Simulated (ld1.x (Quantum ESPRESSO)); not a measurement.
**Zinc: generating and testing a PAW potential**

Aim: build the potential from the settings below, then test how well it stands in for the atom: other configurations, scattering, ghost states and the plane-wave cutoff that it needs.

The numbers are computed with ld1.x (Quantum ESPRESSO) 7.5 (PBE, scalar-relativistic, spin-unpolarised reference atom).

## (1) The design

The settings as typed:

```json
{"element": "zinc (Zn, Z = 30)", "type": "PAW", "frozen core": "[Ar]", "valence charge": "12", "reference configuration": "3d10 4s2 4p0", "partial waves": "4s (bound): rcut 1.90, rcutus 2.10 bohr; 4s channel at -0.1 Ry: rcut 1.90, rcutus 2.10 bohr; 4p (bound, empty): rcut 2.20, rcutus 2.55 bohr; 4p channel at 1.4 Ry: rcut 2.20, rcutus 2.55 bohr; 3d (bound): rcut 1.00, rcutus 1.10 bohr; 3d channel at 0.95 Ry: rcut 1.00, rcutus 1.10 bohr", "local potential": "all-electron potential smoothed inside 1.00 bohr (lloc = -1)", "core correction": "Bessel-smoothed model core inside 0.70 bohr", "augmentation charge": "BESSEL, radius 0.95 bohr"}
```

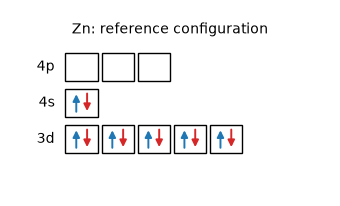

The outer shells as boxes. The arrows follow Hund's rule for the drawing; the calculation itself is spin-unpolarised.

The nodes and maxima of the atom's own shells, from an earlier all-electron run, set the scale for the radii.

All-electron outer shells of the reference configuration (PBE, scalar-relativistic, ld1.x):

```tsv
shell	level (eV)	outermost node (bohr)	outermost maximum (bohr)
3s	-129.23	0.28	0.59
3p	-83.40	0.25	0.59
3d	-10.14	–	0.57
4s	-5.98	0.85	2.09
4p	-1.12	0.92	3.08
```

## (2) The generation run

The input, Zn.in:

```
 &input
   title='Zn', zed=30., rel=1, dft='PBE', iswitch=3,
   config='[Ar] 3d10 4s2 4p0',
   nld=3, rlderiv=2.75, eminld=-3.0, emaxld=5.0, deld=0.02
 /
 &inputp
   pseudotype=3, lpaw=.true., tm=.true., lloc=-1, rcloc=1.00,
   nlcc=.true., new_core_ps=.true., rcore=0.70,
   which_augfun='BESSEL', rmatch_augfun=0.95,
   file_pseudopw='Zn.UPF', file_wfcaegen='ae.wfc', file_wfcncgen='nc.wfc', file_beta='beta', file_chi='chi', file_wfcusgen='us.wfc'
 /
6
4S  1  0   2.00   0.00  1.90  2.10  0.0
4S  1  0   0.00  -0.10  1.90  2.10  0.0
4P  2  1   0.00   0.00  2.20  2.55  0.0
4P  2  1   0.00   1.40  2.20  2.55  0.0
3D  3  2  10.00   0.00  1.00  1.10  0.0
3D  3  2   0.00   0.95  1.00  1.10  0.0
 &test
   configts(1)='3d10 4s2 4p0'
 /
```

On the command line:

```sh
$ ld1.x < Zn.in > Zn.out
```

The output, Zn.out (without the banner and most projector matrices):

```text
     Program LD1 v.7.5
     --------------------------- All-electron run ----------------------------

     Zn
     scalar relativistic calculation

     atomic number is 30.00
     dft =PBE   lsd =0 sic =0 latt =0  beta=0.20 tr2=1.0E-14
     Exchange-correlation= PBE
                           (   1   4   3   4   0   0   0)
     mesh =1201 r(mesh) =  99.36527 a.u. xmin = -7.00 dx = 0.01250
     1 Ry =  13.60569312 eV, c = 137.03599908

     n l     nl                  e(Ry)          e(Ha)          e(eV)
     1 0     1S 1( 2.00)      -700.1289      -350.0645     -9525.7391
     2 0     2S 1( 2.00)       -85.1358       -42.5679     -1158.3320
     2 1     2P 1( 6.00)       -73.7947       -36.8974     -1004.0284
     3 0     3S 1( 2.00)        -9.4984        -4.7492      -129.2320
     3 1     3P 1( 6.00)        -6.1299        -3.0650       -83.4022
     3 2     3D 1(10.00)        -0.7453        -0.3726       -10.1401
     4 0     4S 1( 2.00)        -0.4394        -0.2197        -5.9784
     4 1     4P 1( 0.00)        -0.0820        -0.0410        -1.1157

     final scf error:  2.0E-15 reached in  27 iterations

     Etot =   -3592.040867 Ry,   -1796.020433 Ha,  -48872.205716 eV

     Ekin =    3649.231452 Ry,    1824.615726 Ha,   49650.323265 eV
     Encl =   -8655.752198 Ry,   -4327.876099 Ha, -117767.508157 eV
     Eh   =    1557.506062 Ry,     778.753031 Ha,   21190.949512 eV
     Exc  =    -143.026182 Ry,     -71.513091 Ha,   -1945.970336 eV

     normalization and overlap integrals

     s(1S/1S) =  1.000000  <r> =   0.0503  <r2> =    0.0034  r(max) =   0.0329
     s(2S/2S) =  1.000000  <r> =   0.2262  <r2> =    0.0604  r(max) =   0.1894
     s(2P/2P) =  1.000000  <r> =   0.1983  <r2> =    0.0482  r(max) =   0.1513
     s(3S/3S) =  1.000000  <r> =   0.6810  <r2> =    0.5360  r(max) =   0.5908
     s(3P/3P) =  1.000000  <r> =   0.7133  <r2> =    0.6015  r(max) =   0.5908
     s(3D/3D) =  1.000000  <r> =   0.9115  <r2> =    1.1324  r(max) =   0.5691
     s(4S/4S) =  1.000000  <r> =   2.6547  <r2> =    8.2934  r(max) =   2.0882
     s(4P/4P) =  1.000000  <r> =   4.3426  <r2> =   23.2889  r(max) =   3.0765

     ------------------------ End of All-electron run ------------------------

     --------------------- Generating PAW atomic setup --------------------

      Generating local potential from pseudized AE potential:
      Matching radius rcloc =   1.0000

      Local pseudo, rcloc= 0.999 Estimated cut-off energy=    25.01 Ry

      Computing core charge for nlcc:

       r > 0.70 : true rho core
      Core charge pseudized with two Bessel functions
      Integrated core pseudo-charge :  10.04
      Wfc-us  4S rcutus= 2.114  Estimated cut-off energy=     9.96 Ry
      Wfc-us  4S rcutus= 2.114  Estimated cut-off energy=    10.52 Ry
      Wfc-us  4P rcutus= 2.519  Estimated cut-off energy=    11.52 Ry
      Wfc-us  4P rcutus= 2.519  Estimated cut-off energy=    15.13 Ry
      Wfc-us  3D rcutus= 1.104  Estimated cut-off energy=    94.71 Ry
      Wfc-us  3D rcutus= 1.104  Estimated cut-off energy=   111.38 Ry

     Required augmentation: BESSEL   radius:    0.950000
     Suggested rho cutoff for augmentation: 109.99 Ry

     Estimated PAW energy = -243.755185 Ryd

     The PAW screened D coefficients
     1.37057     1.22521     0.00000     0.00000     0.00000     0.00000
     1.22521     1.09567     0.00000     0.00000     0.00000     0.00000
     0.00000     0.00000     0.16782     0.28359     0.00000     0.00000
     0.00000     0.00000     0.28359     0.49302     0.00000     0.00000
     0.00000     0.00000     0.00000     0.00000    -2.40417    -1.37637
     0.00000     0.00000     0.00000     0.00000    -1.37637    -0.76460

     The PAW descreened D coefficients (US)
    -1.45337    -1.29260     0.00000     0.00000     0.00000     0.00000
    -1.29260    -1.14971     0.00000     0.00000     0.00000     0.00000
     0.00000     0.00000    -0.47870    -0.76073     0.00000     0.00000
     0.00000     0.00000    -0.76073    -1.22504     0.00000     0.00000
     0.00000     0.00000     0.00000     0.00000     4.40861     3.14778
     0.00000     0.00000     0.00000     0.00000     3.14778     2.23819

     ------------------- End of pseudopotential generation -------------------

     [... the all-electron block is printed once more ...]


     Computing logarithmic derivative in   2.76647
     Computing logarithmic derivative in   2.76647
     Computing the partial wave expansion
     R is outside the sphere for l=    0 j= 0.00
     R is outside the sphere for l=    0 j= 0.00
     R is outside the sphere for l=    1 j= 0.00
     R is outside the sphere for l=    1 j= 0.00
     R is outside the sphere for l=    2 j= 0.00
     R is outside the sphere for l=    2 j= 0.00

     ---------------------- Testing the pseudopotential ----------------------

     Zn
     scalar relativistic calculation

     atomic number is 30.00   valence charge is 12.00
     dft = SLA  PW   PBX  PBC   lsd =0 sic =0 latt =0  beta=0.20 tr2=1.0E-14
     mesh =1201 r(mesh) =  99.36527 xmin = -7.00 dx = 0.01250

     n l     nl             e AE (Ry)        e PS (Ry)    De AE-PS (Ry)
     3 2     3D   1(10.00)       -0.74529       -0.74531        0.00002
     1 0     4S   1( 2.00)       -0.43941       -0.43941        0.00000
     2 1     4P   1( 0.00)       -0.08200       -0.08200        0.00000

     eps = 1.9E-17  iter =  6

     Etot =   -3592.040867 Ry,   -1796.020433 Ha,  -48872.205716 eV
     Etotps =  -243.755245 Ry,    -121.877622 Ha,   -3316.459055 eV

     Ekin =     226.464234 Ry,     113.232117 Ha,    3081.202867 eV
     Encl =    -450.136317 Ry,    -225.068159 Ha,   -6124.416594 eV
     Ehrt =     122.942988 Ry,      61.471494 Ha,    1672.724561 eV
     Ecxc =    -143.026149 Ry,     -71.513074 Ha,   -1945.969889 eV
     (Ecc =     -23.207227 Ry,     -11.603614 Ha,    -315.750411 eV)

     ---------------------- End of pseudopotential test ----------------------
```

Run time: 1.9 s. Hardware: 1 thread of Neoverse-V1, shared host. This counts the later configuration tests of the new file too.

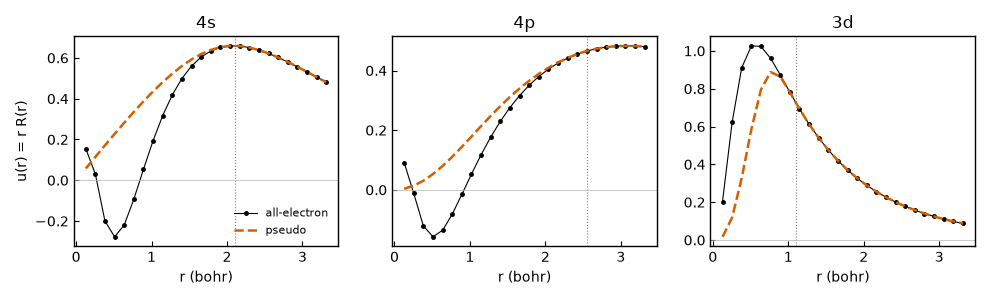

Bound waves of the atom and their pseudo partners (4s, 4p, 3d), with the matching radii dotted. The curves join 26 sampled radii, too few to resolve the innermost nodes.

## (3) Testing the new file in other configurations

The input, Zn.test.in:

```
 &input
   title='Zn', zed=30., rel=1, dft='PBE', iswitch=2,
   config='[Ar] 3d10 4s2 4p0'
 /
 &test
   file_pseudo='Zn.UPF', nconf=8,
   configts(1)='3d10 4s2 4p0',
   configts(2)='3d10 4s1 4p0',
   configts(3)='3d10 4s0 4p0',
   configts(4)='3d9 4s0 4p0',
   configts(5)='3d10 4s1 4p1',
   configts(6)='3d8 4s0 4p0',
   configts(7)='3d10 4s1.5 4p0',
   configts(8)='3d10 4s0 4p1'
 /
```

On the command line:

```sh
$ ld1.x < Zn.test.in > Zn.test.out
```

Zn.test.out, the pseudopotential blocks:

```text
     ---------------------- Testing the pseudopotential ----------------------

     Zn
     scalar relativistic calculation

     atomic number is 30.00   valence charge is 12.00
     dft =SLA  PW   PBX  PBC   lsd =0 sic =0 latt =0  beta=0.20 tr2=1.0E-14
     mesh =1201 r(mesh) =  99.36527 xmin = -7.00 dx = 0.01250

     n l     nl             e AE (Ry)        e PS (Ry)    De AE-PS (Ry)
     3 2     3D   1(10.00)       -0.74529       -0.74531        0.00002
     1 0     4S   1( 2.00)       -0.43941       -0.43941        0.00000
     2 1     4P   1( 0.00)       -0.08200       -0.08200        0.00000

     eps = 1.8E-17  iter =  6

     Etot =   -3592.040867 Ry,   -1796.020433 Ha,  -48872.205716 eV
     Etotps =  -243.755245 Ry,    -121.877622 Ha,   -3316.459055 eV

     Ekin =     226.464234 Ry,     113.232117 Ha,    3081.202867 eV
     Encl =    -450.136317 Ry,    -225.068159 Ha,   -6124.416594 eV
     Ehrt =     122.942988 Ry,      61.471494 Ha,    1672.724561 eV
     Ecxc =    -143.026149 Ry,     -71.513074 Ha,   -1945.969889 eV
     (Ecc =     -23.207227 Ry,     -11.603614 Ha,    -315.750411 eV)

     ---------------------- End of pseudopotential test ----------------------

     ---------------------- Testing the pseudopotential ----------------------

     Zn
     [...]
     n l     nl             e AE (Ry)        e PS (Ry)    De AE-PS (Ry)
     3 2     3D   1(10.00)       -1.45234       -1.45225       -0.00009
     1 0     4S   1( 1.00)       -1.02881       -1.02804       -0.00076
     2 1     4P   1( 0.00)       -0.57164       -0.57085       -0.00079

     eps = 2.4E-15  iter = 14

     Etot =   -3591.314101 Ry,   -1795.657050 Ha,  -48862.317563 eV
     Etotps =  -243.028690 Ry,    -121.514345 Ha,   -3306.573775 eV
     dEtot_ae =       0.726766 Ry
     dEtot_ps =       0.726555 Ry,   Delta E=       0.000211 Ry

     [...]
     ---------------------- End of pseudopotential test ----------------------

     ---------------------- Testing the pseudopotential ----------------------

     Zn
     [...]
     n l     nl             e AE (Ry)        e PS (Ry)    De AE-PS (Ry)
     3 2     3D   1(10.00)       -2.26787       -2.26816        0.00028
     1 0     4S   1( 0.00)       -1.69262       -1.68862       -0.00400
     2 1     4P   1( 0.00)       -1.15083       -1.14658       -0.00424

     eps = 3.2E-16  iter = 10

     Etot =   -3589.958585 Ry,   -1794.979293 Ha,  -48843.874834 eV
     Etotps =  -241.675102 Ry,    -120.837551 Ha,   -3288.157279 eV
     dEtot_ae =       2.082281 Ry
     dEtot_ps =       2.080142 Ry,   Delta E=       0.002139 Ry

     [...]
     ---------------------- End of pseudopotential test ----------------------

     ---------------------- Testing the pseudopotential ----------------------

     Zn
     [...]
     n l     nl             e AE (Ry)        e PS (Ry)    De AE-PS (Ry)
     3 2     3D   1( 9.00)       -3.72772       -3.76048        0.03276  !
     1 0     4S   1( 0.00)       -2.61361       -2.61572        0.00211
     2 1     4P   1( 0.00)       -1.95828       -1.96190        0.00362

     eps = 3.6E-18  iter =  9

     Etot =   -3586.979404 Ry,   -1793.489702 Ha,  -48803.341013 eV
     Etotps =  -238.681694 Ry,    -119.340847 Ha,   -3247.429884 eV
     dEtot_ae =       5.061462 Ry
     dEtot_ps =       5.073551 Ry,   Delta E=      -0.012088 Ry

     [...]
     ---------------------- End of pseudopotential test ----------------------

     ---------------------- Testing the pseudopotential ----------------------

     Zn
     [...]
     n l     nl             e AE (Ry)        e PS (Ry)    De AE-PS (Ry)
     3 2     3D   1(10.00)       -0.90727       -0.90713       -0.00014
     1 0     4S   1( 1.00)       -0.54398       -0.54399        0.00001
     2 1     4P   1( 1.00)       -0.15440       -0.15433       -0.00006

     eps = 4.0E-15  iter = 12

     Etot =   -3591.667036 Ry,   -1795.833518 Ha,  -48867.119490 eV
     Etotps =  -243.381338 Ry,    -121.690669 Ha,   -3311.371802 eV
     dEtot_ae =       0.373831 Ry
     dEtot_ps =       0.373906 Ry,   Delta E=      -0.000075 Ry

     [...]
     ---------------------- End of pseudopotential test ----------------------

     ---------------------- Testing the pseudopotential ----------------------

     Zn
     [...]
     n l     nl             e AE (Ry)        e PS (Ry)    De AE-PS (Ry)
     3 2     3D   1( 8.00)       -5.39104       -5.49042        0.09937  !
     1 0     4S   1( 0.00)       -3.64200       -3.66272        0.02072  !
     2 1     4P   1( 0.00)       -2.88474       -2.97753        0.09279  !

     eps = 1.0E-16  iter =  9

     Etot =   -3582.436132 Ry,   -1791.218066 Ha,  -48741.526649 eV
     Etotps =  -234.074993 Ry,    -117.037496 Ha,   -3184.752519 eV
     dEtot_ae =       9.604734 Ry
     dEtot_ps =       9.680252 Ry,   Delta E=      -0.075518 Ry

     [...]
     ---------------------- End of pseudopotential test ----------------------

     ---------------------- Testing the pseudopotential ----------------------

     Zn
     [...]
     n l     nl             e AE (Ry)        e PS (Ry)    De AE-PS (Ry)
     3 2     3D   1(10.00)       -1.08333       -1.08328       -0.00006
     1 0     4S   1( 1.50)       -0.72323       -0.72301       -0.00022
     2 1     4P   1( 0.00)       -0.31180       -0.31158       -0.00022

     eps = 1.9E-15  iter = 11

     Etot =   -3591.751244 Ry,   -1795.875622 Ha,  -48868.265197 eV
     Etotps =  -243.465641 Ry,    -121.732821 Ha,   -3312.518804 eV
     dEtot_ae =       0.289623 Ry
     dEtot_ps =       0.289603 Ry,   Delta E=       0.000020 Ry

     [...]
     ---------------------- End of pseudopotential test ----------------------

     ---------------------- Testing the pseudopotential ----------------------

     Zn
     [...]
     n l     nl             e AE (Ry)        e PS (Ry)    De AE-PS (Ry)
     3 2     3D   1(10.00)       -1.58374       -1.58402        0.00029
     1 0     4S   1( 0.00)       -1.11084       -1.11004       -0.00080
     2 1     4P   1( 1.00)       -0.63824       -0.63745       -0.00079

     eps = 9.2E-15  iter = 13

     Etot =   -3590.849298 Ry,   -1795.424649 Ha,  -48855.993599 eV
     Etotps =  -242.563810 Ry,    -121.281905 Ha,   -3300.248767 eV
     dEtot_ae =       1.191569 Ry
     dEtot_ps =       1.191434 Ry,   Delta E=       0.000134 Ry

     [...]
     ---------------------- End of pseudopotential test ----------------------
```

The tests as a table, with energies relative to 3d10 4s2 4p0.

```csv
valence configuration,charge,ΔE all-electron (eV),error AE − PS (meV)
3d10 4s1 4p0,+1,9.888,+2.9
3d10 4s0 4p0,+2,28.331,+29
3d9 4s0 4p0,+3,68.865,-164
3d10 4s1 4p1,0,5.086,-1.0
3d8 4s0 4p0,+4,130.679,-1027
3d10 4s1.5 4p0,+0.5,3.941,+0.3
3d10 4s0 4p1,+1,16.212,+1.8
```

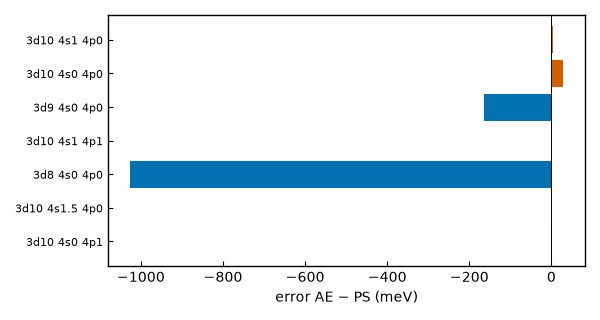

Error of the potential in each test configuration.

## (4) Does it scatter like the atom?

Taken from the files of the generation run. The phase is arctan(r·u′/u) with u = r·R, unwrapped, with energies in Ry. A pole is an energy at which the radial function vanishes at the test radius. The pseudo phase is shifted by a multiple of π to meet the all-electron one at the reference energy. Levels narrower than the energy grid can be missing from the poles. The last column is the largest difference on the grid between −1 and +1 Ry.

| channel | radius (bohr) | reference (Ry) | poles AE | poles PS | window around the reference with phases within 0.05 rad (Ry) | largest difference near zero (rad) |
| --- | --- | --- | --- | --- | --- | --- |
| s | 2.77 | -0.44 | 0.63 | 0.63 | below 3.3 | 0.000 |
| p | 2.77 | -0.08 | 1.62 | 1.62, 3.57 | below 3.2 | 0.000 |
| d | 2.77 | -0.75 | -0.70, 3.42 | -0.70, 3.42 | the whole range | 0.000 |

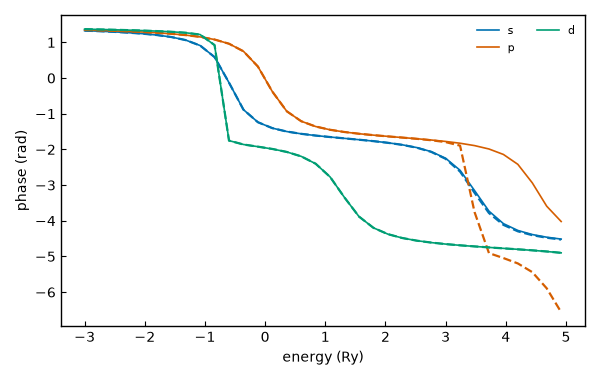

All-electron (solid) and pseudo (dashed) phases against energy.

## (5) Cutoff and ghost test in a Bessel basis

A separate test, outside the generator: the pseudo-atom's Hamiltonian at the reference potential is diagonalised in spherical Bessel functions j_l(qr) that vanish at 20 bohr, with q² up to the cutoff.

All-electron valence levels (Ry): 4s -0.4394, 4p -0.0820, 3d -0.7453. The lowest levels of each channel (Ry) by cutoff; the last column sums, over occupied levels, occupation times the distance from the level at 400 Ry. A positive value at high cutoff is not a bound level.

```csv
cutoff (Ry),s #1,s #2,p #1,d #1,f #1,Σ f·Δε (mRy)
8,-0.4393,0.0048,-0.0818,0.0655,0.1145,8108.5
15,-0.4466,-0.4269,-0.0820,0.0653,0.1145,8120.6
25,-11.1513,-0.4394,-0.0820,0.0647,0.1145,8100.4
35,-16.2346,-0.4394,-0.0820,0.0444,0.1145,7897.5
50,-18.6636,-0.4394,-0.0820,-0.5281,0.1145,2172.7
70,-19.2382,-0.4394,-0.0820,-0.7277,0.1145,175.8
100,-19.3506,-0.4394,-0.0820,-0.7440,0.1145,12.9
120,-19.3593,-0.4394,-0.0820,-0.7445,0.1145,8.5
180,-19.3618,-0.4394,-0.0820,-0.7452,0.1145,1.2
200,-19.3618,-0.4394,-0.0820,-0.7452,0.1145,0.7
260,-19.3618,-0.4394,-0.0820,-0.7453,0.1145,0.2
400,-19.3618,-0.4394,-0.0820,-0.7453,0.1145,0.0
```

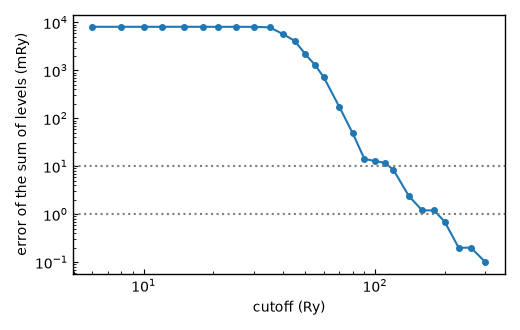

Occupation-weighted error of the valence levels against the cutoff; the dotted lines mark 10 and 1 mRy.

The sum stays within 10 mRy from 120 Ry and within 1 mRy from 200 Ry. The sum leaves out empty levels, which can need more. Ghost test: ghost state, bound below the all-electron valence or empty levels of the same l: s at -263.4 eV.

## (6) Results

| quantity | value |
| --- | --- |
| cutoffs for 10 and 1 mRy, occupied levels | 120 Ry and 200 Ry |
| bound ghosts | s at -263.43 eV |
| largest test error (AE − PS) | -1027 meV, for 3d8 4s0 4p0 |
| largest phase difference near zero energy, channels read | 0.000 rad |
| lowest eigenvalue of the overlap (Bessel basis) | 0.151 (s) |

It has a bound ghost (s), a state that the atom doesn't have, and that rules the file out. By total energies transferability is poor: the largest error is 1027 meV on 130.7 eV, for 3d8 4s0 4p0. That test lies far up in energy; among those under 40 eV, nearer to bonding, the largest error is 29 meV. It counts as hard, with 120 Ry needed at the looser tolerance. The slowest occupied level is 3d: taken alone it needs 120 Ry to come within 1 mRy, against 18 Ry for 4s. Near zero energy the phases of the channels with partial waves agree within 0.001 rad.
